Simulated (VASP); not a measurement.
# 1T-CdI₂ monolayer: electron bands

1T-CdI₂ monolayer, with a = 4.227 Å in the plane. The bands below were taken from a PBE calculation by VASP (a plane-wave cutoff of 360 eV and 9 × 9 × 1 k-points). Dots are the computed points. Zero is the top of the valence band.

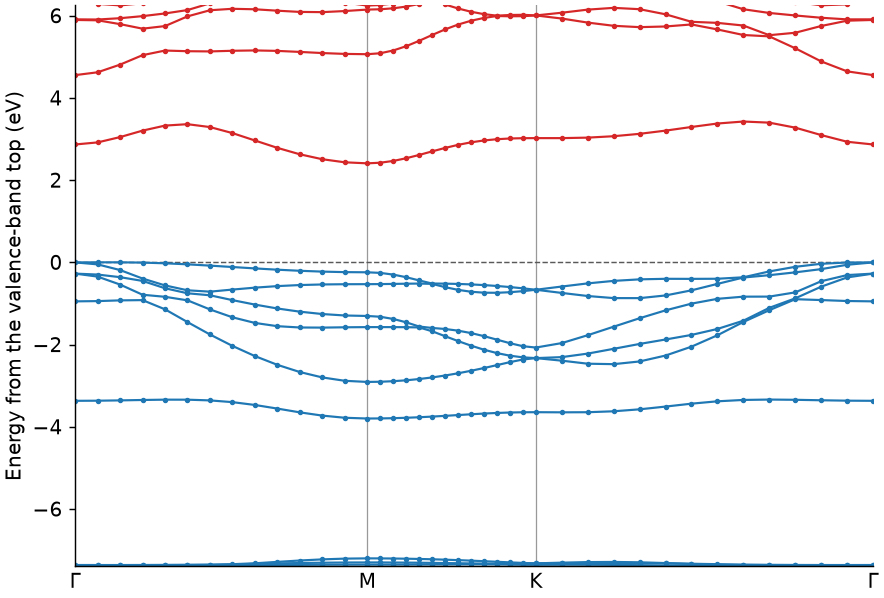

## Exercises

1. Where on the path does the valence band peak?
2. Where is the bottom of the conduction band?
3. Is the gap on this path direct, and how large is it?

## Answers

1. Between Γ and M (about 15 % of the way from Γ).
2. At M.
3. Indirect, 2.41 eV; the smallest vertical gap is 2.65 eV.

Gaps from PBE tend to fall short of measured ones, often by a third or more. Spin–orbit coupling is left out.

The run (VASP, SCF and bands, PBE+D3(BJ), CdI2, 3 atoms, k-mesh 9×9×1, cutoff 360 eV) took 32 s on 4 MPI ranks of AMD EPYC 7R43 (Zen 3), shared host.
